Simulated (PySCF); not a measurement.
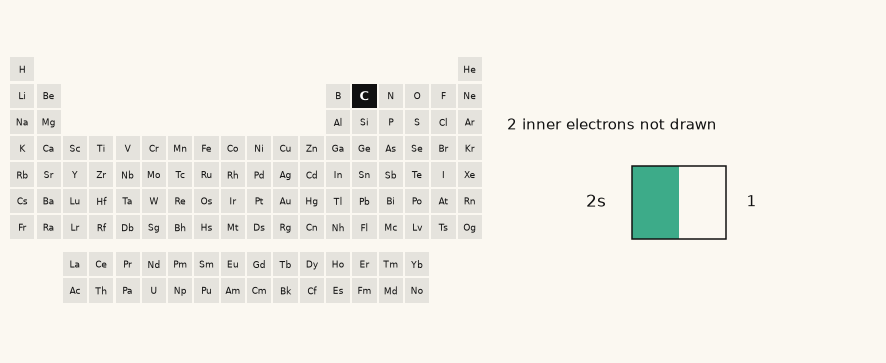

Figure 1. Left, the place of carbon in the periodic table; right, the outer shells of the nominal configuration: a box for each of the 2l + 1 orbitals, shaded by the share of the shell that is filled, with the electron count at the right.

**Run report: C³⁺, atomic calculation**

System: C³⁺, configuration 1s2 2s1, multiplicity 2.
Method: unrestricted LDA, aug-cc-pVQZ, non-relativistic, point nucleus (PySCF).

Input:
```python
from pyscf import gto, scf, dft, mp, cc
import basis_set_exchange as bse
mol = gto.M(atom="C 0 0 0", charge=3, spin=1, symmetry="D2h",
            basis=gto.basis.parse(bse.get_basis("aug-cc-pVQZ", elements=["C"], fmt="nwchem")))
mf = dft.UKS(mol, xc="LDA,VWN")
mf.irrep_nelec = {'Ag': (2, 1)}
mf.kernel()
```

The script is an equivalent of what the driver set up; the driver started from orbitals of its own, so the log can be shorter than this script's would be, and it computed the properties (radii, ⟨L²⟩, response) afterwards. It held the occupations shell by shell, which the script's counts by irreducible representation don't always enforce.

Hardware: 1 CPU thread, shared host.

Output (extracts):
```
damping factor = 0
level_shift factor = 0
DIIS = <class 'pyscf.scf.diis.CDIIS'>
diis_start_cycle = 1
diis_space = 10
diis_damp = 0
SCF conv_tol = 1e-09
SCF conv_tol_grad = None
number electrons alpha = 2  beta = 1
XC functionals = LDA,VWN
    P. A. M. Dirac.,  Math. Proc. Cambridge Philos. Soc. 26, 376 (1930)
    F. Bloch.,  Z. Phys. 57, 545 (1929)
    S. H. Vosko, L. Wilk, and M. Nusair.,  Can. J. Phys. 58, 1200 (1980)
cycle= 1 E= -34.4040776288501  delta_E= -0.003  |g|= 0.0211  |ddm|= 0.338
cycle= 2 E= -34.4040972861886  delta_E= -1.97e-05  |g|= 0.00216  |ddm|= 0.0351
cycle= 3 E= -34.4040974975655  delta_E= -2.11e-07  |g|= 2.5e-06  |ddm|= 0.00325
cycle= 4 E= -34.4040974975659  delta_E= -3.91e-13  |g|= 6.18e-08  |ddm|= 5.38e-06
converged SCF energy = -34.4040974975659  <S^2> = 0.75000144  2S+1 = 2.0000014
```

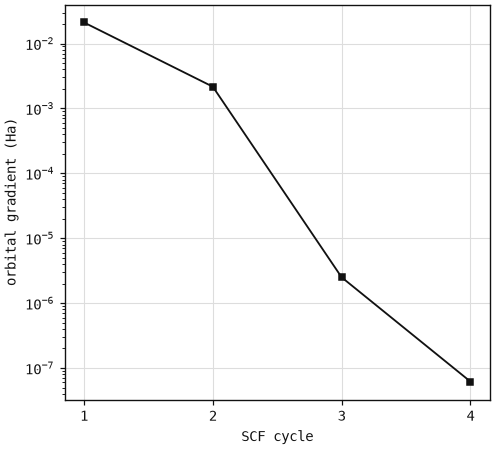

Figure 2. Convergence: orbital gradient against the SCF cycle. The residual falls at every step. It goes from 0.021 to 6.2×10⁻⁸ in 4 steps.

Key numbers:

| quantity | value |
| --- | --- |
| outcome | converged |
| total energy | −34.404097 hartree |
| kinetic energy | 34.256417 hartree |
| ⟨S²⟩ | 0.750 |
| SCF iterations | 4 |
